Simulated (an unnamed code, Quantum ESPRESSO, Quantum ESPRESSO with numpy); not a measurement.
# Quantum ESPRESSO and the unnamed code on the carriers of GeF2 (invented, fluorite type), part 3 of 4

Wanted: the same band-edge quantities of GeF2 (invented, fluorite type) from two programs at one cell.

Quantum ESPRESSO 7.5 and the unnamed code; DFT LDA, scalar-relativistic, plane waves, GBRV ultrasoft pseudopotentials (the session's first sound run).

So far. Step 2 (Ground state, Quantum ESPRESSO): At this level the gap is 3.67 eV on the k-mesh of the self-consistent run, which can miss the band edges. Step 4 (Effective masses, Quantum ESPRESSO): The refined gap is 3.662 eV, 6 meV under the value on the ground-state mesh, which misses an extremum.

## Step 5: Transport from the interpolated bands, Quantum ESPRESSO

Boltzmann transport with one relaxation time: doping only moves the chemical potential, and τ drops out of the Seebeck and Hall coefficients.

This step: DFT LDA, scalar-relativistic, plane waves, GBRV ultrasoft pseudopotentials (Quantum ESPRESSO with numpy post-processing).

Numbers from this step:

```
hole density-of-states mass at 300 K     : 26.1 m_e, all valleys
electron density-of-states mass at 300 K : 2.99 m_e, all valleys; rough where light
gap used                                 : 3.662 eV
```

Mean of the diagonal. Table of Seebeck coefficient by n-type doping:

| n-type doping (cm^-3) | 300 K (μV/K) | 600 K (μV/K) | 900 K (μV/K) |
| --- | --- | --- | --- |
| 1.0e17 | -827 | -902 | -946 |
| 1.0e18 | -629 | -704 | -747 |
| 3.0e18 | -534 | -609 | -653 |
| 1.0e19 | -431 | -505 | -549 |
| 3.0e19 | -337 | -411 | -454 |
| 1.0e20 | -236 | -308 | -351 |
| 3.0e20 | -148 | -216 | -258 |
| 1.0e21 | -69.3 | -123 | -161 |

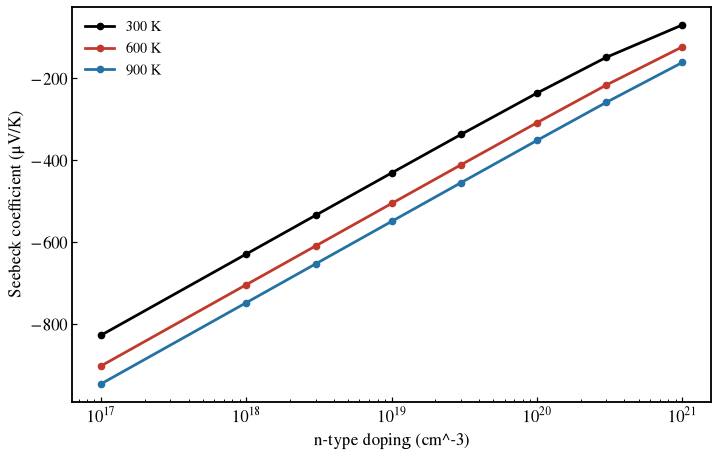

Seebeck coefficient, plotted against n-type doping.

Mean of the diagonal. The Seebeck coefficient by p-type doping:

| p-type doping (cm^-3) | 300 K (μV/K) | 600 K (μV/K) | 900 K (μV/K) |
| --- | --- | --- | --- |
| 1.0e17 | 1088 | 1122 | 1137 |
| 1.0e18 | 890 | 923 | 938 |
| 3.0e18 | 795 | 828 | 844 |
| 1.0e19 | 691 | 725 | 740 |
| 3.0e19 | 597 | 630 | 645 |
| 1.0e20 | 493 | 526 | 541 |
| 3.0e20 | 398 | 431 | 446 |
| 1.0e21 | 294 | 326 | 342 |

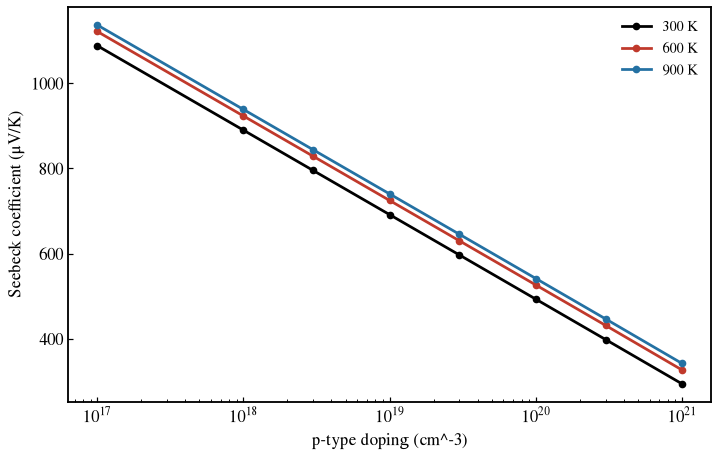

Seebeck coefficient against p-type doping.

Settings: bands on 18×18×18 points, 1247 star functions (5 a point), sums on 108×108×108; no shift of the gap.

## Step 6: Deformation potentials, Quantum ESPRESSO

Levels of different cells share no zero. Differences between bands need none; single edges are taken against the potential at the nuclei and a deep semicore band.

This step gave:

* bulk modulus: 109.9 GPa
* conduction volume potential: -1.342 eV, from the deepest semicore band
* valence volume potential: -2.172 eV, from the deepest semicore band
* C11: 168.5 GPa
* C12: 80.2 GPa
* C44: 21.5 GPa
* Ξu of the Δ valleys: 5.492 eV, Herring-Vogt Xi_u of that conduction valley
* effective acoustic potentials: 4.93 eV, electrons, as the scattering model takes them: the volume part, with a shear part where a uniaxial potential or b and d were obtained; below cubic symmetry the r.m.s. over the strain directions that were run, each counted once
* volume deformation potential of the gap: 0.831 eV, dE_gap/dlnV
* pressure coefficient of the gap: -7.6 meV/GPa

Central differences at +-0.01; hydro per unit volume strain; trig: xy = yz = xz; mean over a degenerate set; potential at the nuclei: smooth potential under a Gaussian of 0.2 Å, mean over atoms; neither reference gives absolute potentials. Deformation, by row:

| strain | band | point | kx (Å⁻¹) | ky (Å⁻¹) | kz (Å⁻¹) | dE/d(strain), from the electrostatic potential at the nuclei (eV) | the same from the deepest semicore band (eV) | lowest branch less the mean (eV) | highest branch less the mean (eV) |
| --- | --- | --- | --- | --- | --- | --- | --- | --- | --- |
| hydro | conduction | Γ-X 0.80 | 0.934 | 0 | 0 | -4.247 | -1.342 | - | - |
| hydro | valence | L | -0.586 | 0.586 | -0.586 | -5.077 | -2.172 | - | - |
| zz | conduction | Γ-X 0.80 | 0.934 | 0 | 0 | -6.077 | -3.161 | - | - |
| zz | conduction | Γ-X 0.80 | 0 | 0 | 0.934 | -0.585 | 2.331 | - | - |
| zz | valence | L | -0.586 | 0.586 | -0.586 | -5.074 | -2.157 | - | - |
| trig | conduction | Γ-X 0.80 | 0.934 | 0 | 0 | 0.023 | 0.002 | - | - |
| trig | valence | L | -0.586 | 0.586 | -0.586 | 0.441 | 0.42 | - | - |
| trig | valence | L | -0.586 | -0.586 | -0.586 | -1.216 | -1.237 | - | - |

One per cent more volume, by uniform scaling, moves the gap of 3.66 eV by +8 meV.

## Step 7: Zone-centre phonons and dielectric response, Quantum ESPRESSO

The response to fields and displacements at Γ gives ε∞, the Born charges and the optical modes.

This step: DFT LDA, scalar-relativistic, plane waves, GBRV ultrasoft pseudopotentials (Quantum ESPRESSO 7.5).

Input file ph.in:

```
phonons
&INPUTPH
  prefix = 'x'
  outdir = './tmp'
  fildyn = 'g.dyn'
  tr2_ph = 1.0d-16
  epsil  = .true.
/
0.000000000 0.000000000 0.000000000
```

Input file scf.in:

```
&CONTROL
  calculation = 'scf'
  prefix      = 'x'
  outdir      = './tmp'
  pseudo_dir  = './pseudo'
  tprnfor     = .true.
  tstress     = .true.
/
&SYSTEM
  ibrav       = 0
  nat         = 3
  ntyp        = 2
  ecutwfc     = 45.0
  ecutrho     = 270.0
  occupations = 'fixed'
  nbnd        = 16
/
&ELECTRONS
  conv_thr         = 1.0d-12
  mixing_beta      = 0.7
  electron_maxstep = 100
/
ATOMIC_SPECIES
 Ge     72.6300  Ge.upf
 F      18.9984  F.upf
CELL_PARAMETERS angstrom
     0.000000000    2.682454657    2.682454657
     2.682454657    0.000000000    2.682454657
     2.682454657    2.682454657    0.000000000
ATOMIC_POSITIONS crystal
 Ge     0.000000000   0.000000000   0.000000000
 F      0.250000000   0.250000000   0.250000000
 F      0.750000000   0.750000000   0.750000000
K_POINTS automatic
 8 8 8 0 0 0
```

Started as:

```sh
$ OMP_NUM_THREADS=1 mpirun -n 4 ph.x -nk 4 -in ph.in > ph.out
```

Output:

```text
[banner, memory and clock lines left out]
Program PHONON v.7.5

     ./tmp/x.save/

     IMPORTANT: XC functional enforced from input :
     Exchange-correlation= PZ
                           (   1   1   0   0   0   0   0)
     Any further DFT definition will be discarded
     Please, verify this is what you really want

     G-vector sticks info

     Reading collected, re-writing distributed wavefunctions in ./tmp/

     Number and degeneracy of irreps per q-point
       N         xq(1)         xq(2)         xq(3)   N irreps
       1   0.000000000   0.000000000   0.000000000       3
        3   3   3

     Calculation of q =    0.0000000   0.0000000   0.0000000

     phonons

     bravais-lattice index     =            0
     lattice parameter (alat)  =       7.1688  a.u.
     unit-cell volume          =     260.5096 (a.u.)^3
     number of atoms/cell      =            3
     number of atomic types    =            2
     kinetic-energy cut-off    =      45.0000  Ry
     charge density cut-off    =     270.0000  Ry
     convergence threshold     =      1.0E-16
     beta                      =       0.7000
     number of iterations used =            4
     Exchange-correlation= PZ
                           (   1   1   0   0   0   0   0)

     celldm(1)=    7.16880  celldm(2)=    0.00000  celldm(3)=    0.00000
     celldm(4)=    0.00000  celldm(5)=    0.00000  celldm(6)=    0.00000

     crystal axes: (cart. coord. in units of alat)
               a(1) = (  0.0000  0.7071  0.7071 )
               a(2) = (  0.7071  0.0000  0.7071 )
               a(3) = (  0.7071  0.7071  0.0000 )

     reciprocal axes: (cart. coord. in units 2 pi/alat)
               b(1) = ( -0.7071  0.7071  0.7071 )
               b(2) = (  0.7071 -0.7071  0.7071 )
               b(3) = (  0.7071  0.7071 -0.7071 )

     Atoms inside the unit cell:

     Cartesian axes

     site n.  atom      mass           positions (alat units)
        1  Ge     72.6300   tau(    1) = (    0.00000    0.00000    0.00000  )
        2  F      18.9984   tau(    2) = (    0.35355    0.35355    0.35355  )
        3  F      18.9984   tau(    3) = (    1.06066    1.06066    1.06066  )

     Computing dynamical matrix for
                    q = (   0.0000000   0.0000000   0.0000000 )

     49 Sym.Ops. (with q -> -q+G )

     G cutoff =  351.4767  (  19579 G-vectors)     FFT grid: ( 40, 40, 40)
     G cutoff =  234.3178  (  10777 G-vectors)  smooth grid: ( 32, 32, 32)
     number of k points=    29
                       cart. coord. in units 2pi/alat
        k(    1) = (   0.0000000   0.0000000   0.0000000), wk =   0.0039062
        k(    2) = (   0.0883883   0.0883883  -0.0883883), wk =   0.0312500
        k(    3) = (   0.1767767   0.1767767  -0.1767767), wk =   0.0312500
        k(    4) = (   0.2651650   0.2651650  -0.2651650), wk =   0.0312500
        k(    5) = (  -0.3535534  -0.3535534   0.3535534), wk =   0.0156250
        k(    6) = (   0.1767767   0.0000000   0.0000000), wk =   0.0234375
        k(    7) = (   0.2651650   0.0883883  -0.0883883), wk =   0.0937500
        k(    8) = (   0.3535534   0.1767767  -0.1767767), wk =   0.0937500
        k(    9) = (  -0.2651650  -0.4419417   0.4419417), wk =   0.0937500
        k(   10) = (  -0.1767767  -0.3535534   0.3535534), wk =   0.0937500
        k(   11) = (  -0.0883883  -0.2651650   0.2651650), wk =   0.0937500
        k(   12) = (   0.0000000  -0.1767767   0.1767767), wk =   0.0468750
        k(   13) = (   0.3535534   0.0000000   0.0000000), wk =   0.0234375
        k(   14) = (   0.4419417   0.0883883  -0.0883883), wk =   0.0937500
        k(   15) = (  -0.1767767  -0.5303301   0.5303301), wk =   0.0937500
        k(   16) = (  -0.0883883  -0.4419417   0.4419417), wk =   0.0937500
[...]
k(   22) = (   0.3535534   0.1767767   0.0000000), wk =   0.0937500
        k(   23) = (  -0.2651650  -0.4419417   0.6187184), wk =   0.1875000
        k(   24) = (  -0.1767767  -0.3535534   0.5303301), wk =   0.0937500
        k(   25) = (  -0.1767767  -0.5303301   0.7071068), wk =   0.0937500
        k(   26) = (  -0.0883883  -0.4419417   0.6187184), wk =   0.1875000
        k(   27) = (   0.0000000  -0.3535534   0.5303301), wk =   0.0937500
        k(   28) = (  -0.7071068   0.1767767  -0.0000000), wk =   0.0468750
        k(   29) = (  -0.7071068   0.3535534   0.0000000), wk =   0.0234375

     PseudoPot. # 1 for Ge read from file:
     ./pseudo/Ge.upf
     Pseudo is Ultrasoft + core correction, Zval = 14.0
     Using radial grid of  873 points,  6 beta functions with:
                l(1) =   0
                l(2) =   0
                l(3) =   1
                l(4) =   1
                l(5) =   2
                l(6) =   2
     Q(r) pseudized with  8 coefficients,  rinner =    1.400   1.400   1.400
                                                       1.400   1.400

     PseudoPot. # 2 for F  read from file:
     ./pseudo/F.upf
     Pseudo is Ultrasoft, Zval =  7.0
     Using radial grid of  799 points,  4 beta functions with:
                l(1) =   0
                l(2) =   0
                l(3) =   1
                l(4) =   1
     Q(r) pseudized with  8 coefficients,  rinner =    0.950   0.950   0.950

     Mode symmetry, O_h (m-3m)  point group:

     Electric field:
     Dielectric constant
     Born effective charges as d Force / d E

     Atomic displacements:
     There are    3 irreducible representations

     Representation     1      3 modes -  To be done

     Representation     2      3 modes -  To be done

     Representation     3      3 modes -  To be done

     Alpha used in Ewald sum =   2.6000

     Electric Fields Calculation

      thresh= 1.000E-02 alpha_mix =  0.700 |ddv_scf|^2 =  1.526E-07

      thresh= 3.907E-05 alpha_mix =  0.700 |ddv_scf|^2 =  1.161E-08

      thresh= 1.077E-05 alpha_mix =  0.700 |ddv_scf|^2 =  4.557E-11

      thresh= 6.751E-07 alpha_mix =  0.700 |ddv_scf|^2 =  5.999E-13

      thresh= 7.745E-08 alpha_mix =  0.700 |ddv_scf|^2 =  1.004E-14

      thresh= 1.002E-08 alpha_mix =  0.700 |ddv_scf|^2 =  6.589E-18

     End of electric fields calculation

          Dielectric constant in cartesian axis

          (       3.906754817      -0.000000000      -0.000000000 )
          (      -0.000000000       3.906754817      -0.000000000 )
          (      -0.000000000      -0.000000000       3.906754817 )

          Effective charges (d Force / dE) in cartesian axis without acoustic sum rule applied (asr)

           atom    1  Ge    Mean Z*:        3.53584
      Ex  (        3.53584        0.00000        0.00000 )
      Ey  (        0.00000        3.53584        0.00000 )
      Ez  (        0.00000        0.00000        3.53584 )
           atom    2  F     Mean Z*:       -1.76407
      Ex  (       -1.76407       -0.00000       -0.00000 )
      Ey  (       -0.00000       -1.76407       -0.00000 )
      Ez  (       -0.00000       -0.00000       -1.76407 )
           atom    3  F     Mean Z*:       -1.76407
      Ex  (       -1.76407       -0.00000       -0.00000 )
      Ey  (       -0.00000       -1.76407       -0.00000 )
      Ez  (       -0.00000       -0.00000       -1.76407 )

          Effective charges Sum: Mean:        0.00769
              0.00769        0.00000        0.00000
              0.00000        0.00769       -0.00000
              0.00000        0.00000        0.00769

          Effective charges (d Force / dE) in cartesian axis with asr applied:
           atom    1  Ge    Mean Z*:        3.53328
      E*x (        3.53328        0.00000        0.00000 )
      E*y (        0.00000        3.53328        0.00000 )
      E*z (        0.00000        0.00000        3.53328 )
           atom    2  F     Mean Z*:       -1.76664
      E*x (       -1.76664       -0.00000       -0.00000 )
      E*y (       -0.00000       -1.76664       -0.00000 )
      E*z (       -0.00000        0.00000       -1.76664 )
           atom    3  F     Mean Z*:       -1.76664
      E*x (       -1.76664       -0.00000       -0.00000 )
      E*y (       -0.00000       -1.76664       -0.00000 )
      E*z (       -0.00000       -0.00000       -1.76664 )

     Representation #   1 modes #   1   2   3

     Self-consistent Calculation

      thresh= 1.000E-02 alpha_mix =  0.700 |ddv_scf|^2 =  1.242E-06

      thresh= 1.114E-04 alpha_mix =  0.700 |ddv_scf|^2 =  4.386E-09

      thresh= 6.623E-06 alpha_mix =  0.700 |ddv_scf|^2 =  2.608E-11

      thresh= 5.107E-07 alpha_mix =  0.700 |ddv_scf|^2 =  9.396E-14

      thresh= 3.065E-08 alpha_mix =  0.700 |ddv_scf|^2 =  2.027E-16

      thresh= 1.424E-09 alpha_mix =  0.700 |ddv_scf|^2 =  5.385E-18

     End of self-consistent calculation

     Convergence has been achieved

     Representation #   2 modes #   4   5   6

     Self-consistent Calculation

      thresh= 1.000E-02 alpha_mix =  0.700 |ddv_scf|^2 =  7.053E-07

      thresh= 8.398E-05 alpha_mix =  0.700 |ddv_scf|^2 =  1.402E-08

      thresh= 1.184E-05 alpha_mix =  0.700 |ddv_scf|^2 =  6.818E-10

      thresh= 2.611E-06 alpha_mix =  0.700 |ddv_scf|^2 =  3.936E-13

      thresh= 6.274E-08 alpha_mix =  0.700 |ddv_scf|^2 =  1.083E-15

      thresh= 3.292E-09 alpha_mix =  0.700 |ddv_scf|^2 =  3.193E-17

     End of self-consistent calculation

     Convergence has been achieved

     Representation #   3 modes #   7   8   9

     Self-consistent Calculation

      thresh= 1.000E-02 alpha_mix =  0.700 |ddv_scf|^2 =  5.216E-06

      thresh= 2.284E-04 alpha_mix =  0.700 |ddv_scf|^2 =  4.734E-07

      thresh= 6.881E-05 alpha_mix =  0.700 |ddv_scf|^2 =  4.238E-09

      thresh= 6.510E-06 alpha_mix =  0.700 |ddv_scf|^2 =  3.596E-12

      thresh= 1.896E-07 alpha_mix =  0.700 |ddv_scf|^2 =  9.994E-14

      thresh= 3.161E-08 alpha_mix =  0.700 |ddv_scf|^2 =  7.741E-16

      thresh= 2.782E-09 alpha_mix =  0.700 |ddv_scf|^2 =  4.070E-17

     End of self-consistent calculation

     Convergence has been achieved

     Number of q in the star =    1
     List of q in the star:
          1   0.000000000   0.000000000   0.000000000

          Dielectric constant in cartesian axis

          (       3.906754817      -0.000000000      -0.000000000 )
          (      -0.000000000       3.906754817      -0.000000000 )
          (      -0.000000000      -0.000000000       3.906754817 )

          Effective charges (d Force / dE) in cartesian axis without acoustic sum rule applied (asr)

           atom    1  Ge    Mean Z*:        3.53584
      Ex  (        3.53584        0.00000        0.00000 )
      Ey  (        0.00000        3.53584        0.00000 )
      Ez  (        0.00000        0.00000        3.53584 )
           atom    2  F     Mean Z*:       -1.76407
      Ex  (       -1.76407       -0.00000       -0.00000 )
      Ey  (       -0.00000       -1.76407       -0.00000 )
      Ez  (       -0.00000       -0.00000       -1.76407 )
           atom    3  F     Mean Z*:       -1.76407
      Ex  (       -1.76407       -0.00000       -0.00000 )
      Ey  (       -0.00000       -1.76407       -0.00000 )
      Ez  (       -0.00000       -0.00000       -1.76407 )

          Effective charges Sum: Mean:        0.00769
              0.00769        0.00000        0.00000
              0.00000        0.00769       -0.00000
              0.00000        0.00000        0.00769

          Effective charges (d Force / dE) in cartesian axis with asr applied:
           atom    1  Ge    Mean Z*:        3.53328
      E*x (        3.53328        0.00000        0.00000 )
      E*y (        0.00000        3.53328        0.00000 )
      E*z (        0.00000        0.00000        3.53328 )
           atom    2  F     Mean Z*:       -1.76664
      E*x (       -1.76664       -0.00000       -0.00000 )
      E*y (       -0.00000       -1.76664       -0.00000 )
      E*z (       -0.00000        0.00000       -1.76664 )
           atom    3  F     Mean Z*:       -1.76664
      E*x (       -1.76664       -0.00000       -0.00000 )
      E*y (       -0.00000       -1.76664       -0.00000 )
      E*z (       -0.00000       -0.00000       -1.76664 )

     Diagonalizing the dynamical matrix

     q = (    0.000000000   0.000000000   0.000000000 )

 **************************************************************************
     freq (    1) =      -2.827577 [THz] =     -94.317831 [cm-1]
     freq (    2) =      -2.827577 [THz] =     -94.317831 [cm-1]
     freq (    3) =      -2.827577 [THz] =     -94.317831 [cm-1]
     freq (    4) =      -0.232670 [THz] =      -7.761051 [cm-1]
     freq (    5) =      -0.232670 [THz] =      -7.761051 [cm-1]
     freq (    6) =      -0.232670 [THz] =      -7.761051 [cm-1]
     freq (    7) =       8.182660 [THz] =     272.944152 [cm-1]
     freq (    8) =       8.182660 [THz] =     272.944152 [cm-1]
     freq (    9) =       8.182660 [THz] =     272.944152 [cm-1]
 **************************************************************************

     Mode symmetry, O_h (m-3m)  point group:

     freq (   1-   3) =        -94.3  [cm-1]   --> T_1u G_15  G_4- I
     freq (   4-   6) =         -7.8  [cm-1]   --> T_1u G_15  G_4- I
     freq (   7-   9) =        272.9  [cm-1]   --> T_2g G_25' G_5+ R
```

Hardware: 4 MPI ranks of Arm Neoverse V1, shared host.

ε∞:

```
3.91 0.00 0.00
0.00 3.91 0.00
0.00 0.00 3.91
```

Born charge (rows field, columns displacement), before the sum rule (e), principal values of the symmetric part by kind of site:

| atom | atoms with these values | low | middle | high | mean |
| --- | --- | --- | --- | --- | --- |
| Ge1 | 1 | 3.54 | 3.54 | 3.54 | 3.54 |
| F2 | 2 | -1.76 | -1.76 | -1.76 | -1.76 |

In full for F2:

```
-1.76  0.00  0.00
 0.00 -1.76  0.00
 0.00  0.00 -1.76
```

Normalised displacements of the dynamical-matrix file; no sum rule. Modes at Γ, with each element's share of the kinetic energy (negative means imaginary):

| mode | frequency (cm⁻¹) | symmetry | Ge % | F % |
| --- | --- | --- | --- | --- |
| 1 | -94.3 | T_1u G_15 G_4- I | 33 | 67 |
| 2 | -94.3 | T_1u G_15 G_4- I | 33 | 67 |
| 3 | -94.3 | T_1u G_15 G_4- I | 33 | 67 |
| 4 | -7.8 | T_1u G_15 G_4- I | 67 | 33 |
| 5 | -7.8 | T_1u G_15 G_4- I | 67 | 33 |
| 6 | -7.8 | T_1u G_15 G_4- I | 67 | 33 |
| 7 | 272.9 | T_2g G_25' G_5+ R | 0 | 100 |
| 8 | 272.9 | T_2g G_25' G_5+ R | 0 | 100 |
| 9 | 272.9 | T_2g G_25' G_5+ R | 0 | 100 |

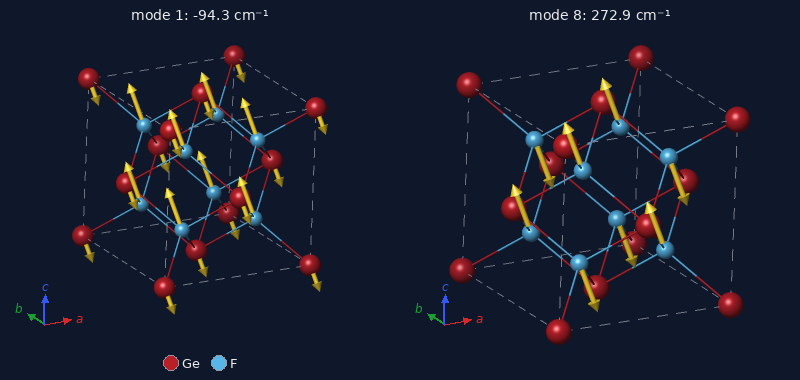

Displacement patterns of modes 1 and 8 at Γ; arrows are exaggerated. Some periodic images of atoms are drawn too.

[end of part 3 of 4]

[Launcher and loader lines and one remark on files are left out of these logs.]

[Logs are printed without paths, hosts, clocks, repeated set-up lines and the standing remarks that a program may print on its own settings, such as how far it seeks lower states.]

[Hosts, paths, dates, database ids (printed as entryN), source tags and the programs' standing remarks are cut or masked in the printed files.]
